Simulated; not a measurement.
# Cl-GeGe-Cl chair bilayer (AA) in a perpendicular field

Aim: how the Cl-GeGe-Cl chair bilayer (AA) screens a field along its normal, and what the field does to its bands. A positive field points along +c.

Program: an electronic-structure code. Level of theory: plane-wave DFT, PBE-D3(BJ), built-in PAW. Results are calculated unless marked as measured.

### 1. Starting point

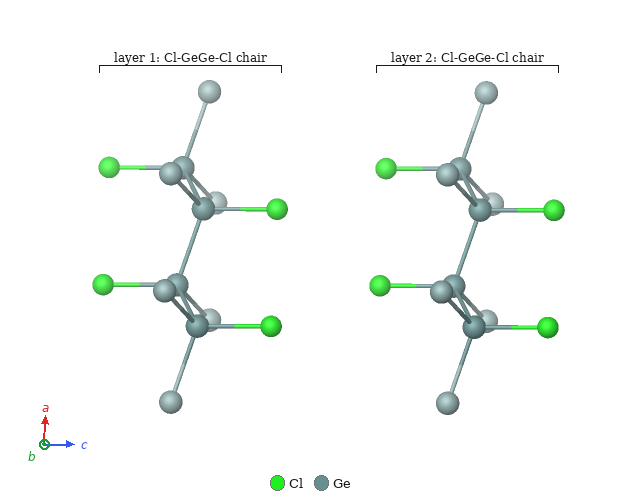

Start, viewed from the side, with the c axis across the page; chlorine green, germanium teal. 2×1×1 cells are drawn. Some periodic images of atoms are drawn too.

The cell holds 8 atoms: 4 Cl and 4 Ge. Its edges and angles: a = 3.960 Å, b = 3.960 Å, c = 58.180 Å, α = 90.0°, β = 90.0°, γ = 120.0°. Regions: layer 1: Cl-GeGe-Cl chair, 4 atoms (2 Cl and 2 Ge); layer 2: Cl-GeGe-Cl chair, 4 atoms (2 Cl and 2 Ge). Vacuum lies along c.

### 2. Relaxing the slab

The starting cell is a guess, so the in-plane lattice and the atoms are relaxed first, with the slab cut off from its images along the normal.

The input, input.yaml:

```yaml
crystal:
  lattice:
    - [3.96, 0.0, 0.0]
    - [-1.98, 3.429460599, 0.0]
    - [0.0, 0.0, 58.1800000011]
  atoms:
    - { symbol: Cl, position: [0.6666666667, 0.3333333333, 0.3832932279] }
    - { symbol: Ge, position: [0.6666666667, 0.3333333333, 0.4214506704] }
    - { symbol: Ge, position: [0.3333333333, 0.6666666667, 0.4352011] }
    - { symbol: Cl, position: [0.3333333333, 0.6666666667, 0.4733585424] }
    - { symbol: Cl, position: [0.6666666667, 0.3333333333, 0.5266414576] }
    - { symbol: Ge, position: [0.6666666667, 0.3333333333, 0.5647989] }
    - { symbol: Ge, position: [0.3333333333, 0.6666666667, 0.5785493296] }
    - { symbol: Cl, position: [0.3333333333, 0.6666666667, 0.6167067721] }
  periodic: [true, true, false]
kpoints:
  mp_grid: { grid: [12, 12, 1] }
hamiltonian:
  xc: pbe
  dispersion: d3bj
scf:
  occupations: { method: fermi_dirac, width: 0.05 }
  convergence: { dr2_threshold: 1.0e-09 }
relax:
  f_tol: 0.004
  max_steps: 90
  cell: {}
output:
  write_potential: true
  write_density: true
  volumetric_format: npy
```

Run with:

```bash
$ dft run input.yaml --threads 4 --pin off --max-ram 6144MiB --backend cpu --events-out ev --progress --plain --runs-dir out
```

Numbers of over 12 decimals in the logs are rounded to 6 here.

What it wrote:

```text
Warning: relax.cell: scf.convergence.dr2_threshold = 1e-9 eV is looser than the 1.43880648103e-10 eV advised for a relaxation that steers and ends on the stress (1e-10 eV for each atom of the cell: 8, times the square of relax.cell.stress_2d_tol = 0.05 N/m over 23.6 Å (the atoms' height at the walk's start and 5 Å past either face), 2.120e-2 GPa, over a crystal's default 0.05). What an SCF threshold leaves in a stress goes as its square root, and in the free energy as the threshold itself, and one threshold admits the most on a small cell: [figures from the program's tests cut] Set scf.convergence.dr2_threshold to 1.43880648103e-10 eV or tighter. [rest of the remark cut]
Engine: dft, x86_64-unknown-linux-gnu
Pseudopotentials: kind: paw
Pseudopotential: Cl, paw, valence charge 7, recommended cutoff 420 eV (normal), Cl.paw
Pseudopotential: Ge, paw, valence charge 14, recommended cutoff 420 eV (normal), Ge.paw
Functional definition: PBE
  parameter kappa = 0.804
  parameter beta = 0.066725
  exchange = pbe_x(kappa = kappa, mu = beta*pi^2/3)
  correlation = pbe_c(beta = beta)
Crystal: 8 atoms, lattice volume = 790.123 Å³
Basis set: ecut = 420 eV, 15651 PW (Γ), exchange–correlation on 54×54×800 points (8 copies of the dense FFT grid, shifted against one another)
Bands: 51, of which v1, the nominal top of the filled ones, is band 42 counted from 1 (41 counted from 0)
Symmetry: 12 space group operations
Space group: P-3m1 (ITA 164), of the structure as read, at distance tolerance 9.2e-5 Å
k-points: 19 of 144
Non-local potential: Cl, projectors of the file, l = 0: 2, l = 1: 2, l = 2: 2
Non-local potential: Ge, projectors of the file, l = 0: 2, l = 1: 2, l = 2: 3, l = 3: 1
PAW form: soft (Blöchl's): semilocal exchange-correlation on the pseudo side does not see the compensation charge
PAW one-centre angular grid: Cl, 110 points (default); XC on 64 Gauss nodes
PAW one-centre angular grid: Ge, 590 points (default); XC on 64 Gauss nodes
Initial density: superposition of atomic densities (neutral atoms: chi_scale 0, normalization atom), corrected by the library's trained network
Initial wavefunctions: pseudopotential atomic-orbital guess
Functional: x = pbe(κ = 0.804, μ = 0.219515), c = pbe(β = 0.066725)
SCF iter   1: F=—  HF=-21503.397121 eV  |F-HF|=—  |Δ(HF+E_count)|=         —  Δρ=1.31e-3  dr2=5.42e-2  ethr=1.77e-3  ⟨swp⟩=12.7  Hψ=5377  notcnv=0  defer=8
preconditioner: auto → Resta (q_TF=auto, 1.878 Å⁻¹)  ε∞=1.8  [insulator: Δε(μ)=0.896 eV  Ē_g=10.032 eV  σ=0.050 eV  W_gap=1.00  n_scr=76 (ndim 8)  ℏωp=8.8 eV  f_vac=0.715  D(μ)=0.00/eV (n_scr^D=0)  ε∞_Penn≈1.8  vacuum switching on, ρ_ref=7.3e-3 e/Å³]
SCF iter   2: F=—  HF=-21503.384509 eV  |F-HF|=—  |Δ(HF+E_count)|=   1.26e-2  Δρ=9.29e-4  dr2=1.45e-2  ethr=6.46e-5  ⟨swp⟩=3.2  Hψ=2245  notcnv=0  defer=57
SCF iter   3: F=—  HF=-21503.381698 eV  |F-HF|=—  |Δ(HF+E_count)|=   2.81e-3  Δρ=3.26e-4  dr2=2.26e-3  ethr=1.73e-5  ⟨swp⟩=3.8  Hψ=2030  notcnv=0  defer=57
SCF iter   4: F=—  HF=-21503.381652 eV  |F-HF|=—  |Δ(HF+E_count)|=   4.63e-5  Δρ=2.09e-4  dr2=1.50e-3  ethr=2.69e-6  ⟨swp⟩=3.3  Hψ=1919  notcnv=0  defer=57
SCF iter   5: F=—  HF=-21503.381488 eV  |F-HF|=—  |Δ(HF+E_count)|=   1.64e-4  Δρ=6.78e-5  dr2=2.93e-5  ethr=1.78e-6  ⟨swp⟩=2.1  Hψ=1062  notcnv=0  defer=57
SCF iter   6: F=—  HF=-21503.381423 eV  |F-HF|=—  |Δ(HF+E_count)|=   6.56e-5  Δρ=4.56e-5  dr2=1.27e-5  ethr=3.49e-8  ⟨swp⟩=3.0  Hψ=2063  notcnv=0  defer=57
SCF iter   7: F=—  HF=-21503.381412 eV  |F-HF|=—  |Δ(HF+E_count)|=   1.10e-5  Δρ=1.55e-5  dr2=1.35e-6  ethr=1.51e-8  ⟨swp⟩=2.1  Hψ=1738  notcnv=0  defer=57
SCF iter   8: F=—  HF=-21503.381373 eV  |F-HF|=—  |Δ(HF+E_count)|=   3.85e-5  Δρ=4.53e-6  dr2=1.57e-7  ethr=1.61e-9  ⟨swp⟩=3.0  Hψ=2100  notcnv=0  defer=57
SCF iter   9: F=—  HF=-21503.381373 eV  |F-HF|=—  |Δ(HF+E_count)|=   7.21e-8  Δρ=1.38e-6  dr2=1.49e-8  ethr=1.87e-10  ⟨swp⟩=3.1  Hψ=2114  notcnv=0  defer=57
SCF iter  10: F=—  HF=-21503.381373 eV  |F-HF|=—  |Δ(HF+E_count)|=  5.09e-11  Δρ=3.82e-7  dr2=1.37e-9  ethr=1.78e-11  ⟨swp⟩=2.6  Hψ=1843  notcnv=0  defer=57
SCF iter  11: F=-21503.381373 eV  HF=-21503.381373 eV  |F-HF|=2.18e-10  |Δ(HF+E_count)|=  6.91e-10  Δρ=1.29e-7  dr2=1.79e-10  ethr=1.19e-12  ⟨swp⟩=9.7  Hψ=6444  notcnv=0
SCF 1 converged in 11 iterations: F = -21503.381373 eV  dr2 = 1.79e-10
  greatest PAW one-centre occupation: 0.998 electrons in one spin orbital (limit 2), on the Ge atom at site 6 (counted from 0), in its partial waves of l = 2
relax step   1: F+E_penalty+E_count = -21503.38137327 eV  Δ(F+E_penalty+E_count) = +0.000e0 eV  max|allowed force component| = 7.397e-1 eV/Å  Δτ_max = 0.0000 Å  P = +5.254 N/m  Ω = 790.123 Å³  fix = [c, alpha, beta]  reactions: c +0.000 N/m  (11 SCF iters, accepted)
Crystal: 8 atoms, lattice volume = 845.496 Å³
Basis set: ecut = 420 eV, 16395 PW (Γ), exchange–correlation on 54×54×800 points (8 copies of the dense FFT grid, shifted against one another)
Initial density: handed on by an earlier stage of this run
Initial wavefunctions: those handed on with the density
iter 1 solved again at ethr=2.37e-4 eV; its pass at ethr=3.10e-3 eV (dr2=1.99e-1 eV) is discarded
SCF iter   1: F=—  HF=-21503.656175 eV  |F-HF|=—  |Δ(HF+E_count)|=         —  Δρ=6.16e-3  dr2=2.02e-1  ethr=2.37e-4  ⟨swp⟩=3.4  Hψ=6420  notcnv=0
preconditioner: auto → LDOS  [insulator: Δε(μ)=0.290 eV  Ē_g=10.213 eV  σ=0.050 eV  W_gap=0.88  n_scr=100 (ndim 8)  ℏωp=8.5 eV  f_vac=0.726  D(μ)=0.08/eV (n_scr^D=2)  ε∞_Penn≈1.7  β→1.0]
SCF iter   2: F=—  HF=-21503.672584 eV  |F-HF|=—  |Δ(HF+E_count)|=   1.64e-2  Δρ=3.24e-3  dr2=2.09e-1  ethr=2.37e-4  ⟨swp⟩=5.1  Hψ=1996  notcnv=0
SCF iter   3: F=—  HF=-21503.628964 eV  |F-HF|=—  |Δ(HF+E_count)|=   4.36e-2  Δρ=1.32e-3  dr2=7.52e-2  ethr=2.37e-4  ⟨swp⟩=4.1  Hψ=1878  notcnv=0  defer=42
SCF iter   4: F=—  HF=-21503.617160 eV  |F-HF|=—  |Δ(HF+E_count)|=   1.18e-2  Δρ=4.14e-4  dr2=2.28e-3  ethr=8.95e-5  ⟨swp⟩=3.2  Hψ=1471  notcnv=0  defer=56
SCF iter   5: F=—  HF=-21503.616305 eV  |F-HF|=—  |Δ(HF+E_count)|=   8.55e-4  Δρ=1.08e-4  dr2=2.06e-4  ethr=2.71e-6  ⟨swp⟩=3.0  Hψ=1599  notcnv=0  defer=56
SCF iter   6: F=—  HF=-21503.616271 eV  |F-HF|=—  |Δ(HF+E_count)|=   3.34e-5  Δρ=3.16e-5  dr2=7.85e-6  ethr=2.46e-7  ⟨swp⟩=2.6  Hψ=1488  notcnv=0  defer=56
SCF iter   7: F=—  HF=-21503.616174 eV  |F-HF|=—  |Δ(HF+E_count)|=   9.72e-5  Δρ=1.06e-5  dr2=4.92e-7  ethr=9.34e-9  ⟨swp⟩=3.3  Hψ=1974  notcnv=0  defer=56
SCF iter   8: F=—  HF=-21503.616139 eV  |F-HF|=—  |Δ(HF+E_count)|=   3.55e-5  Δρ=3.05e-6  dr2=7.84e-8  ethr=5.85e-10  ⟨swp⟩=3.0  Hψ=1937  notcnv=0  defer=56
[...]
relax step   4: F+E_penalty+E_count = -21503.68032352 eV  Δ(F+E_penalty+E_count) = -1.161e-2 eV  max|allowed force component| = 2.169e-2 eV/Å  Δτ_max = 0.0442 Å  P = -0.136 N/m  Ω = 867.643 Å³  energy of the carried Pulay correction = -1.737e-3 eV  fix = [c, alpha, beta]  reactions: c -0.000 N/m  (10 SCF iters, accepted)
[...]
relax step   5: F+E_penalty+E_count = -21503.68065420 eV  Δ(F+E_penalty+E_count) = -3.307e-4 eV  max|allowed force component| = 7.049e-3 eV/Å  Δτ_max = 0.0214 Å  P = -0.003 N/m  Ω = 865.894 Å³  energy of the carried Pulay correction = -1.700e-3 eV  fix = [c, alpha, beta]  reactions: c -0.000 N/m  (9 SCF iters, accepted)
[...]
relax step   6: F+E_penalty+E_count = -21503.68066741 eV  Δ(F+E_penalty+E_count) = -1.321e-5 eV  max|allowed force component| = 2.970e-3 eV/Å  Δτ_max = 0.0045 Å  P = -0.001 N/m  Ω = 865.780 Å³  energy of the carried Pulay correction = -1.697e-3 eV  fix = [c, alpha, beta]  reactions: c -0.000 N/m  (8 SCF iters, accepted)
Basis set: ecut = 420 eV, 16647 PW (Γ), exchange–correlation on 60×60×800 points (8 copies of the dense FFT grid, shifted against one another)
Initial wavefunctions: pseudopotential atomic-orbital guess (no wavefunctions were taken with the density)
iter 1 solved again at ethr=5.64e-7 eV; its pass at ethr=3.10e-3 eV (dr2=4.74e-4 eV) is discarded
SCF iter   1: F=—  HF=-21503.563843 eV  |F-HF|=—  |Δ(HF+E_count)|=         —  Δρ=7.39e-4  dr2=1.34e-4  ethr=5.64e-7  ⟨swp⟩=5.0  Hψ=8618  notcnv=0
preconditioner: auto → LDOS  [insulator: Δε(μ)=0.154 eV  Ē_g=10.053 eV  σ=0.050 eV  W_gap=0.62  n_scr=100 (ndim 8)  ℏωp=8.4 eV  f_vac=0.729  D(μ)=0.23/eV (n_scr^D=4)  ε∞_Penn≈1.7  β→1.0]
SCF iter   2: F=—  HF=-21503.683465 eV  |F-HF|=—  |Δ(HF+E_count)|=   1.20e-1  Δρ=7.02e-5  dr2=1.18e-4  ethr=1.59e-7  ⟨swp⟩=3.5  Hψ=1858  notcnv=0
SCF iter   3: F=—  HF=-21503.682748 eV  |F-HF|=—  |Δ(HF+E_count)|=   7.17e-4  Δρ=5.64e-5  dr2=4.88e-5  ethr=1.40e-7  ⟨swp⟩=3.5  Hψ=1633  notcnv=0  defer=1
SCF iter   4: F=—  HF=-21503.683316 eV  |F-HF|=—  |Δ(HF+E_count)|=   5.68e-4  Δρ=1.67e-5  dr2=3.05e-6  ethr=5.80e-8  ⟨swp⟩=2.3  Hψ=1286  notcnv=0  defer=1
SCF iter   5: F=—  HF=-21503.683382 eV  |F-HF|=—  |Δ(HF+E_count)|=   6.56e-5  Δρ=9.72e-6  dr2=4.77e-6  ethr=3.63e-9  ⟨swp⟩=2.7  Hψ=1732  notcnv=0  defer=1
SCF iter   6: F=—  HF=-21503.683396 eV  |F-HF|=—  |Δ(HF+E_count)|=   1.46e-5  Δρ=2.94e-6  dr2=8.93e-8  ethr=3.63e-9  ⟨swp⟩=2.2  Hψ=1160  notcnv=0  defer=1
SCF iter   7: F=—  HF=-21503.683399 eV  |F-HF|=—  |Δ(HF+E_count)|=   2.52e-6  Δρ=6.22e-7  dr2=4.27e-9  ethr=1.06e-10  ⟨swp⟩=2.9  Hψ=2009  notcnv=0  defer=1
SCF iter   8: F=—  HF=-21503.683399 eV  |F-HF|=—  |Δ(HF+E_count)|=   3.70e-7  Δρ=2.51e-7  dr2=1.06e-9  ethr=1.19e-12  ⟨swp⟩=17.2  Hψ=7669  notcnv=0
SCF iter   9: F=-21503.683399 eV  HF=-21503.683399 eV  |F-HF|=2.19e-9  |Δ(HF+E_count)|=   2.96e-8  Δρ=7.20e-8  dr2=5.07e-11  ethr=1.19e-12  ⟨swp⟩=8.7  Hψ=5368  notcnv=0
SCF 7 converged in 9 iterations: F = -21503.683399 eV  dr2 = 5.07e-11
relax step   7: F+E_penalty+E_count = -21503.68339940 eV  Δ(F+E_penalty+E_count) = -2.732e-3 eV  max|allowed force component| = 3.009e-3 eV/Å  Δτ_max = 0.0000 Å  P = +0.040 N/m  Ω = 865.780 Å³  fix = [c, alpha, beta]  reactions: c +0.000 N/m  stress off target by 3.95e-2 N/m on what of the cell is left free  SCF on the basis re-selected at this cell (its energy is not comparable with the rows above)  (9 SCF iters)
basis re-selected at this cell: Δ(F+E_penalty+E_count) = -2.732e-3 eV, ΔP = +0.041 N/m vs the last step (what re-selecting the basis moved, of the pressure what is left beyond the Pulay correction that the steps carried, after the strain that the cell walked since its last selection, with what the two solves' SCF thresholds leave and, on support functions, any second-order correction that the steps lacked; it is no measure of the basis error at this ecutwfc). The dense FFT grid was sized anew with the basis: this SCF ran on 30×30×400 points, the steps before it on 27×27×400, so part of this shift can come from that change (see relax.cell in the input reference). [rest of the remark cut]
WARN: The output density's exchange-correlation potential varies sharply where the density is thin. Do not read a vacuum level from v_tot or v_xc, or from such a field of the output density. On a cell that repeats whose density bears no net charge and no dipole along the vacuum's axis use v_es (v_loc + v_h of the components); under efield.dipole_correction with no amplitude use v_es + v_field, which holds any externa [...]
SCF converged after 9 iterations
Free energy (F): -21503.683399 eV
Harris-Foulkes:  -21503.683399 eV  (|F-HF|=2.19e-9)
Internal energy: -21503.681273 eV  (E = F + TS)
E sigma→0 (E₀):  -21503.682336 eV
Entropy (-TS):   -0.002127 eV (-0.266 meV/atom)
Fermi energy:    -6.056114 eV
--- Per-component energies (eV) ---
  E_band       = -1761.483816
  E_kinetic    = 1084.596298
  E_local      = -429630.174398  (includes V_loc(G=0)·N_el)
  E_nonlocal   = 1788.374559
  E_hartree    = 213487.335938
  E_xc         = -727.193104
  E_vxc        = -741.450589  (∫ρ·V_xc dr)
  E_paw        = -10715.854549  (= ΣΔE_a)
  E_vpaw       = -1237.504124  (= ΣTr[D̂ρ^β])
  E_aug_tail   = 0.001658  (compensation charges beyond the density's cutoff)
  E_ewald      = 203210.577720
  E_disp       = -1.345394  (pairwise vdW)
  E_smearing   = -0.002127  (= −TS)
  E_closure    = 0.000000  (closes the sum)
  Σ components = -21503.683399   (vs F -21503.683399, Δ=0.00e0)
--- Forces (eV/Å), atoms counted from 1 ---
  atom   1  Cl     0.00000000     0.00000000     0.00136050
  atom   2  Ge     0.00000000     0.00000000    -0.00239958
  atom   3  Ge    -0.00000000    -0.00000000     0.00300923
  atom   4  Cl     0.00000000     0.00000000    -0.00169513
  atom   5  Cl    -0.00000000     0.00000000     0.00169513
  atom   6  Ge     0.00000000     0.00000000    -0.00300923
  atom   7  Ge    -0.00000000    -0.00000000     0.00239958
  atom   8  Cl    -0.00000000    -0.00000000    -0.00136050
  max |Σ_I F_I| component: 4.34e-19 eV/Å
--- 2D stress c σ (N/m, compression-positive) ---
        0.039521      -0.000000       0.000000
       -0.000000       0.039521      -0.000000
        0.000000      -0.000000       0.000000
  P = ½ c Tr σ = 0.0395 N/m
--- Band table (eV; the first three rows and the last of 19) ---
  k-point 0: bands = [... 38 lower, -6.1931, -6.1931, -6.1609, -6.1609, -6.0071, -5.9913, -4.2811, -3.8774, ... 5 higher]
  k-point 1: bands = [... 38 lower, -7.0338, -7.0151, -6.2985, -6.2615, -5.0683, -5.0496, -4.1997, -3.8333, ... 5 higher]
  k-point 2: bands = [... 38 lower, -7.7113, -7.6456, -6.5353, -6.4855, -4.4034, -4.3749, -3.9880, -3.7105, ... 5 higher]
  k-point 18: bands = [... 38 lower, -8.4794, -8.4794, -7.9682, -7.7930, -2.5306, -2.5306, -2.3457, -2.3457, ... 5 higher]
  the weakly bound empty levels are not read free of the cell's end (no_gap_told)
--- Relaxed structure (6 steps of the walk, 6 accepted, 1 SCFs on fresh bases) ---
  F+E_penalty+E_count = -21503.68339940 eV   max|allowed force component| = 3.009e-3 eV/Å   (the final SCF, on the basis selected at the relaxed cell)
  cell:  # Å, volume = 865.7801 Å³
    - [4.145259, 0.0, 0]
    - [-2.072629, 3.589899, 0]
    - [0, 0, 58.1800000011]
  atoms:
    - { symbol: Cl, position: [0.666667, 0.333333, 0.389131] }
    - { symbol: Ge, position: [0.666667, 0.333333, 0.426583] }
    - { symbol: Ge, position: [0.333333, 0.666667, 0.438476] }
    - { symbol: Cl, position: [0.333333, 0.666667, 0.475924] }
    - { symbol: Cl, position: [0.666667, 0.333333, 0.524076] }
    - { symbol: Ge, position: [0.666667, 0.333333, 0.561524] }
    - { symbol: Ge, position: [0.333333, 0.666667, 0.573417] }
    - { symbol: Cl, position: [0.333333, 0.666667, 0.610869] }
```

Wall time 45 s (4 threads of Intel Xeon 6975P-C (Granite Rapids), shared host); peak memory 1.9 GiB; 2.9 min of CPU time.

The steps of the relaxation:

```csv
step,energy less that of the first step (eV),largest force component (eV/Å),volume (Å³)
1,0.0000,0.7397,790.12
2,-0.2348,0.3920,845.50
3,-0.2873,0.1880,875.17
4,-0.2990,0.0217,867.64
5,-0.2993,0.0070,865.89
6,-0.2993,0.0030,865.78
7*,-0.3020,0.0030,865.78
```

Relaxation steps marked * repeat the geometry before them on a plane-wave basis chosen anew for their cell, so energy and pressure can jump there.

Forces are held to the 12 operations that the run works with; a distortion that breaks them can't arise in this run.

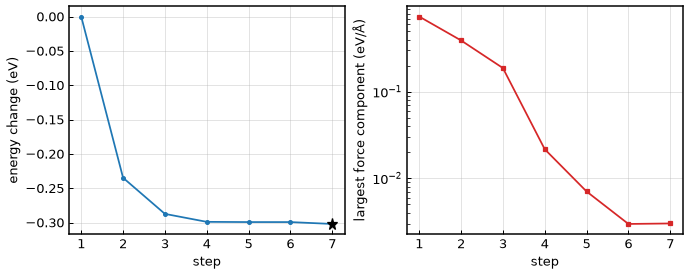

Energy and largest force along the relaxation. Stars mark steps on a basis chosen anew.

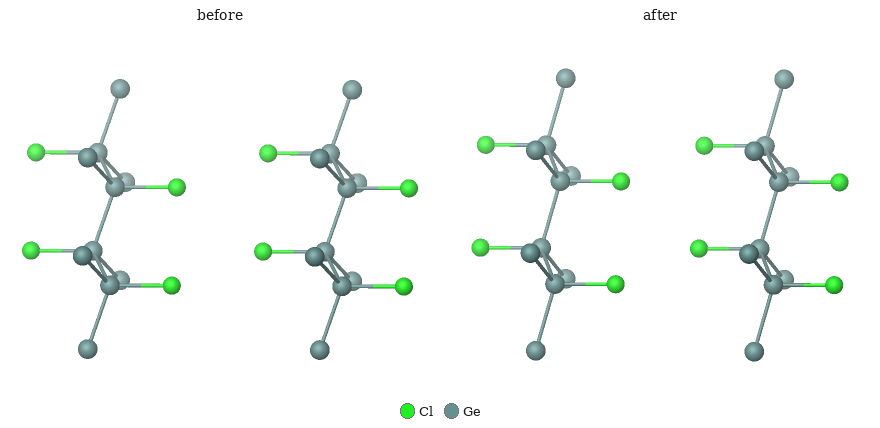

Before and after, at one scale.

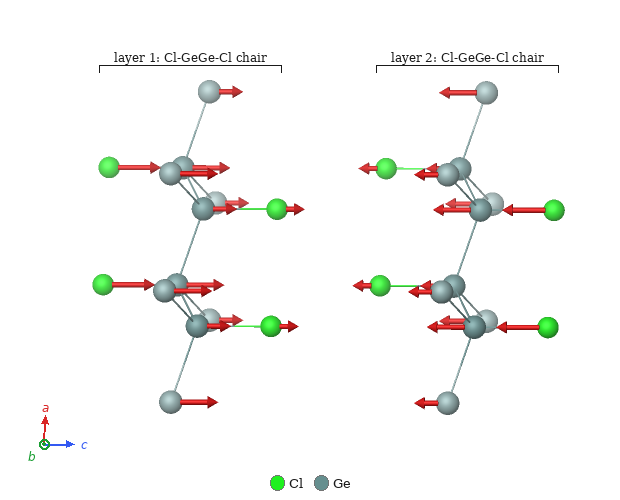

Displacements in the relaxation, exaggerated, measured against the changing cell; the longest in the cell stands for 0.34 Å. 2×1×1 cells are drawn. Some periodic images of atoms are drawn too.

```csv
cell as run,before,after,change
a (Å),3.960,4.145,+4.7 %
b (Å),3.960,4.145,+4.7 %
```

The atoms that moved most (Å, along periodic axes as changes of fractional coordinates times the final cell, across vacuum about the mean position):

```csv
atom,dx,dy,dz,length
Cl1,0.000,0.000,0.340,0.340
Cl8,0.000,0.000,-0.340,0.340
Ge7,0.000,0.000,-0.299,0.299
Ge2,0.000,0.000,0.299,0.299
Ge6,0.000,0.000,-0.191,0.191
Ge3,0.000,0.000,0.191,0.191
Cl4,0.000,0.000,0.149,0.149
Cl5,0.000,0.000,-0.149,0.149
```

This step gave:

| Property | Result |
| --- | --- |
| energy at zero smearing | -21503.6823 eV |

The lattice constant a goes from 3.960 to 4.145 Å.

(Continued in part 2 of 4.)

[Logs are printed without paths, hosts, clocks, repeated set-up lines and the standing remarks that a program may print on its own settings, such as how far it seeks lower states.]

[Hosts, paths, dates, database ids (printed as entryN), source tags and the programs' standing remarks are cut or masked in the printed files.]

[Maps of the electrostatic potential energy from the program leave out the sawtooth potential of an applied field or a dipole correction, so their vacuum need not be flat; planar profiles and work functions include it.]
